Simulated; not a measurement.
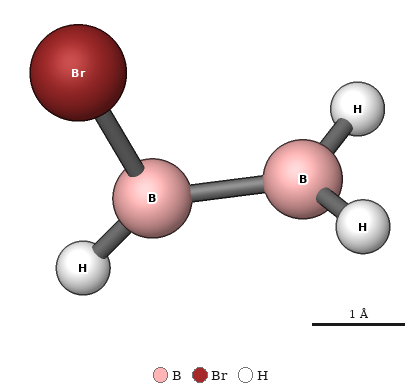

*The input geometry (ball-and-stick view, seen at a tilt).*

**Run report: B$_{2}$H$_{3}$Br, geometry relaxation**

The run: geometry relaxation of B$_{2}$H$_{3}$Br. Method and program: RHF/def2-TZVP.

### The input
```yaml
crystal:
  periodic: [false, false, false]
  atoms:
    - { symbol: B, position_ang: [-0.248244, 0.011862, -0.836303] }
    - { symbol: B, position_ang: [0.165538, -0.363912, 0.71895] }
    - { symbol: Br, position_ang: [0.651372, 1.2992, 1.582858] }
    - { symbol: H, position_ang: [-1.38273, 0.345435, -1.134644] }
    - { symbol: H, position_ang: [0.58551, 0.077443, -1.723816] }
    - { symbol: H, position_ang: [0.228554, -1.370027, 1.392964] }
basis:
  gaussian: { orbitals: def2-TZVP }
hamiltonian:
  xc: hf
output:
  forces: true
relax:
  f_tol: 0.003
  max_steps: 120
```

Command:
```bash
dft run input.yaml --threads 1 --pin off --max-ram 2560MiB --backend cpu --events-out ev --progress --plain --runs-dir out
```

### Log
```
The last accepted step is kept in [file] (removed where the run ends without a failure and the disk answers)
Engine: dft, aarch64-unknown-linux-gnu
Functional definition: HF
  exchange = exact_x
  correlation = 0
1037 factors; their error is unknown
mean field evaluation 1: about -71387.1839 eV, gradient 1.4e1 eV
mean field evaluation 2: about -71388.1453 eV, gradient 4.1e0 eV
mean field evaluation 4: about -71388.2525 eV, gradient 3.0e-1 eV
mean field evaluation 8: about -71388.2532 eV, gradient 3.7e-2 eV
mean field evaluation 16: about -71390.0560 eV, gradient 1.3e-5 eV
mean field -71390.05600408 eV, -2623.5361682320 hartree, gradient 1.3e-5 eV, S^2 0.000000; 0 other end points of the search recorded, 0 dependent functions left out
the calculation of the forces begins
reference -71390.05600408 eV, -2623.5361682320 hartree; 24, 24 occupied and 104, 104 virtual orbitals, 1037 factors
relax step   1: F+E_penalty+E_count = -71390.05600408 eV  Δ(F+E_penalty+E_count) = +0.000e0 eV  max|allowed force component| = 1.230e0 eV/Å  Δτ_max = 0.0000 Å  (33 SCF iters, accepted)
these checks for a lower state are left out or cut short: starts, cluster_reference, orbital_swaps, neighbouring_geometries, increment
1037 factors; their error is unknown
mean field -71390.11578751 eV, -2623.5383652324 hartree, gradient 2.7e-5 eV, S^2 0.000000; 0 other end points of the search recorded, 0 dependent functions left out
the calculation of the forces begins
reference -71390.11578751 eV, -2623.5383652324 hartree; 24, 24 occupied and 104, 104 virtual orbitals, 1037 factors
relax step   2: F+E_penalty+E_count = -71390.11578751 eV  Δ(F+E_penalty+E_count) = -5.978e-2 eV  max|allowed force component| = 3.046e-1 eV/Å  Δτ_max = 0.0823 Å  (30 SCF iters, accepted)
these checks for a lower state are left out or cut short: starts, cluster_reference, orbital_swaps, neighbouring_geometries, increment
1037 factors; their error is unknown
mean field -71390.11978170 eV, -2623.5385120164 hartree, gradient 1.7e-5 eV, S^2 0.000000; 0 other end points of the search recorded, 0 dependent functions left out
the calculation of the forces begins
reference -71390.11978170 eV, -2623.5385120164 hartree; 24, 24 occupied and 104, 104 virtual orbitals, 1037 factors
relax step   3: F+E_penalty+E_count = -71390.11978170 eV  Δ(F+E_penalty+E_count) = -3.994e-3 eV  max|allowed force component| = 6.614e-1 eV/Å  Δτ_max = 0.1177 Å  (39 SCF iters, accepted)
these checks for a lower state are left out or cut short: starts, cluster_reference, orbital_swaps, neighbouring_geometries, increment
1037 factors; their error is unknown
mean field evaluation 32: about -71388.3225 eV, gradient 1.9e0 eV
mean field -71390.13412780 eV, -2623.5390392259 hartree, gradient 2.3e-5 eV, S^2 0.000000; 0 other end points of the search recorded, 0 dependent functions left out
the calculation of the forces begins
reference -71390.13412780 eV, -2623.5390392259 hartree; 24, 24 occupied and 104, 104 virtual orbitals, 1037 factors
relax step   4: F+E_penalty+E_count = -71390.13412780 eV  Δ(F+E_penalty+E_count) = -1.435e-2 eV  max|allowed force component| = 2.402e-1 eV/Å  Δτ_max = 0.0335 Å  (31 SCF iters, accepted)
these checks for a lower state are left out or cut short: starts, cluster_reference, orbital_swaps, neighbouring_geometries, increment
1037 factors; their error is unknown
mean field -71390.13571988 eV, -2623.5390977337 hartree, gradient 1.0e-5 eV, S^2 0.000000; 0 other end points of the search recorded, 0 dependent functions left out
the calculation of the forces begins
reference -71390.13571988 eV, -2623.5390977337 hartree; 24, 24 occupied and 104, 104 virtual orbitals, 1037 factors
relax step   5: F+E_penalty+E_count = -71390.13571988 eV  Δ(F+E_penalty+E_count) = -1.592e-3 eV  max|allowed force component| = 9.872e-2 eV/Å  Δτ_max = 0.0078 Å  (31 SCF iters, accepted)
these checks for a lower state are left out or cut short: starts, cluster_reference, orbital_swaps, neighbouring_geometries, increment
1037 factors; their error is unknown
mean field -71390.13626775 eV, -2623.5391178674 hartree, gradient 1.0e-5 eV, S^2 0.000000; 0 other end points of the search recorded, 0 dependent functions left out
the calculation of the forces begins
reference -71390.13626775 eV, -2623.5391178674 hartree; 24, 24 occupied and 104, 104 virtual orbitals, 1037 factors
relax step   6: F+E_penalty+E_count = -71390.13626775 eV  Δ(F+E_penalty+E_count) = -5.479e-4 eV  max|allowed force component| = 8.072e-3 eV/Å  Δτ_max = 0.0085 Å  (31 SCF iters, accepted)
these checks for a lower state are left out or cut short: starts, cluster_reference, orbital_swaps, neighbouring_geometries, increment
1037 factors; their error is unknown
mean field -71390.13634942 eV, -2623.5391208686 hartree, gradient 1.1e-5 eV, S^2 0.000000; 0 other end points of the search recorded, 0 dependent functions left out
the calculation of the forces begins
reference -71390.13634942 eV, -2623.5391208686 hartree; 24, 24 occupied and 104, 104 virtual orbitals, 1037 factors
relax step   7: F+E_penalty+E_count = -71390.13634942 eV  Δ(F+E_penalty+E_count) = -8.167e-5 eV  max|allowed force component| = 2.930e-3 eV/Å  Δτ_max = 0.0077 Å  (32 SCF iters, accepted)
1037 factors; their error is unknown
mean field evaluation 64: about -71388.3249 eV, gradient 1.3e0 eV
```

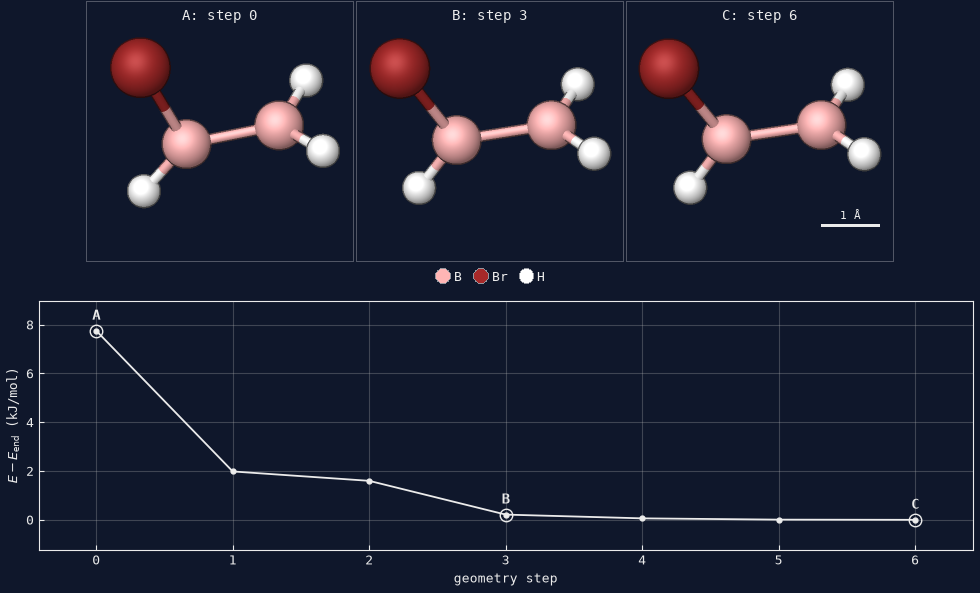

*Frames of the relaxation (ball-and-stick view, seen at a tilt) above the curves, on which the letters mark them (the first geometry is step 0 here and step 1 in the log).*

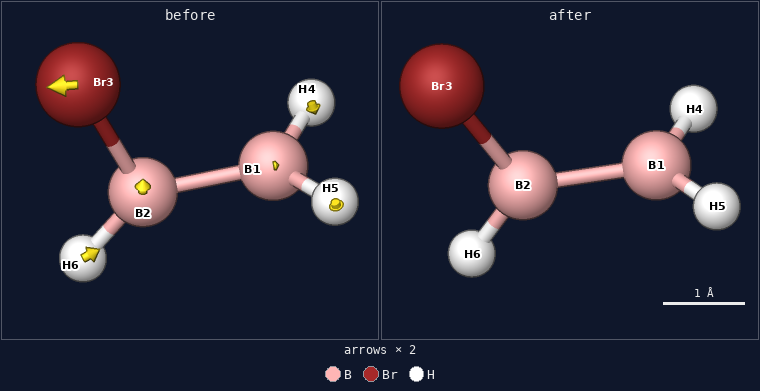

*Before (left) and after (right) the relaxation, at one scale (ball-and-stick view, seen at a tilt). The yellow arrows give the displacements, magnified 2 times.*

The atom that moves furthest after the best rigid fit is Br3 (0.20 Å). By element the largest moves are Br 0.20 Å, H 0.13 Å, B 0.11 Å. Among the contacts that change: B2–H6 1.213 → 1.184 Å, B1–H4 1.220 → 1.191 Å, B1–B2 1.653 → 1.680 Å. Among the angles that change: B1–B2–Br3 106.7° → 117.2°, B1–B2–H6 136.4° → 127.3°. The energy falls by 7.75 kJ/mol in 6 geometry steps. Largest force component: 1.2 eV/Å at the start, 0.0029 eV/Å at the end. (Atoms are counted from 1 in the order of the input.)

```
mean field -71390.13634942 eV, -2623.5391208686 hartree, gradient 1.6e-5 eV, S^2 0.000000; 1 other end points of the search recorded, 0 dependent functions left out
the calculation of the forces begins
reference -71390.13634942 eV, -2623.5391208686 hartree; 24, 24 occupied and 104, 104 virtual orbitals, 1037 factors
Total energy: -71390.13634942 eV, -2623.5391208686 hartree
Atom 0 at    -0.258963     0.018785    -0.874403 Å, force     0.000966     0.001914     0.002901 eV/Å
Atom 1 at     0.181037    -0.257792     0.723265 Å, force    -0.000339    -0.002929    -0.001745 eV/Å
Atom 2 at     0.706808     1.281060     1.777360 Å, force     0.000363     0.001934     0.000708 eV/Å
Atom 3 at    -1.387601     0.259887    -1.168467 Å, force    -0.000942    -0.000739    -0.000137 eV/Å
Atom 4 at     0.550108    -0.005083    -1.748059 Å, force     0.000472    -0.000972    -0.000301 eV/Å
Atom 5 at     0.208611    -1.296856     1.290313 Å, force    -0.000520     0.000792    -0.001427 eV/Å
Dipole moment:    -0.076734    -0.219617    -0.156086 e Å
```

### Trajectory as extended XYZ (Å, eV, eV/Å), 7 frames, from step=1 to step=7
```
6
Properties=species:S:1:pos:R:3:forces:R:3 step=1 energy=-71390.05600
B    -0.2482    0.0119   -0.8363   -0.3537   0.1127  -1.2299
B     0.1655   -0.3639    0.7189    0.1134  -0.6258   0.6741
Br    0.6514    1.2992    1.5829    0.1128   0.1726   0.2971
H    -1.3827    0.3454   -1.1346    0.5963  -0.2053   0.2322
H     0.5855    0.0774   -1.7238   -0.4038  -0.0696   0.5312
H     0.2286   -1.3700    1.3930   -0.0649   0.6153  -0.5049
6
Properties=species:S:1:pos:R:3:forces:R:3 step=2 energy=-71390.11579
B    -0.2592   -0.0081   -0.8634   -0.0496   0.3046  -0.2958
B     0.1690   -0.3302    0.7167    0.0774  -0.0629   0.2743
Br    0.6746    1.2972    1.6617   -0.0009  -0.0711   0.0321
H    -1.3771    0.3200   -1.1420    0.1355  -0.1624   0.0167
H     0.5708    0.0541   -1.7248   -0.1391  -0.1254   0.1000
H     0.2219   -1.3329    1.3518   -0.0233   0.1171  -0.1273
6
Properties=species:S:1:pos:R:3:forces:R:3 step=3 energy=-71390.11978
B    -0.2546    0.0493   -0.8742   -0.0521  -0.5633   0.0684
B     0.1780   -0.2777    0.7202    0.0804   0.6614  -0.0132
Br    0.7061    1.2853    1.7745   -0.0540  -0.1965  -0.0956
H    -1.3881    0.2531   -1.1703   -0.0158   0.1718   0.0094
H     0.5476   -0.0121   -1.7499    0.0584   0.1619  -0.0127
H     0.2111   -1.2979    1.2997   -0.0169  -0.2353   0.0437
6
Properties=species:S:1:pos:R:3:forces:R:3 step=4 energy=-71390.13413
B    -0.2598    0.0162   -0.8763    0.0066  -0.0201   0.0293
B     0.1772   -0.2785    0.7196    0.0571   0.2402   0.0828
Br    0.7024    1.2853    1.7611   -0.0451  -0.1266  -0.0937
H    -1.3861    0.2715   -1.1665   -0.0012  -0.0049  -0.0036
H     0.5527    0.0062   -1.7467   -0.0025  -0.0047  -0.0027
H     0.2136   -1.3007    1.3088   -0.0148  -0.0839  -0.0120
6
Properties=species:S:1:pos:R:3:forces:R:3 step=5 energy=-71390.13572
B    -0.2594    0.0162   -0.8750    0.0112  -0.0022   0.0395
B     0.1787   -0.2711    0.7216    0.0224   0.0987   0.0279
Br    0.7027    1.2838    1.7628   -0.0155  -0.0481  -0.0298
H    -1.3855    0.2684   -1.1658   -0.0214  -0.0042  -0.0105
H     0.5519    0.0034   -1.7454    0.0106  -0.0085  -0.0197
H     0.2115   -1.3007    1.3018   -0.0073  -0.0357  -0.0074
6
Properties=species:S:1:pos:R:3:forces:R:3 step=6 energy=-71390.13627
B    -0.2590    0.0175   -0.8739    0.0008   0.0081  -0.0016
B     0.1804   -0.2629    0.7232    0.0008   0.0044   0.0019
Br    0.7047    1.2821    1.7700    0.0013  -0.0007   0.0044
H    -1.3867    0.2638   -1.1674   -0.0005  -0.0064   0.0013
H     0.5509   -0.0012   -1.7470   -0.0005  -0.0064   0.0013
H     0.2097   -1.2992    1.2950   -0.0019   0.0011  -0.0073
6
Properties=species:S:1:pos:R:3:forces:R:3 step=7 energy=-71390.13635
B    -0.2590    0.0188   -0.8744    0.0010   0.0019   0.0029
B     0.1810   -0.2578    0.7233   -0.0003  -0.0029  -0.0017
Br    0.7068    1.2811    1.7774    0.0004   0.0019   0.0007
H    -1.3876    0.2599   -1.1685   -0.0009  -0.0007  -0.0001
H     0.5501   -0.0051   -1.7481    0.0005  -0.0010  -0.0003
H     0.2086   -1.2969    1.2903   -0.0005   0.0008  -0.0014
```

### Summary

| quantity | value |
| --- | --- |
| outcome | converged |
| total energy | −71390.1363 eV |
| mean-field energy | −71390.1363 eV |
| largest force (length of the vector) at the end | 0.004 eV/Å |
| hardware | 1 thread of Arm Neoverse N1, 98 GiB of memory available, shared host |
| wall time | 30 s |
| peak memory | 0.23 GiB |
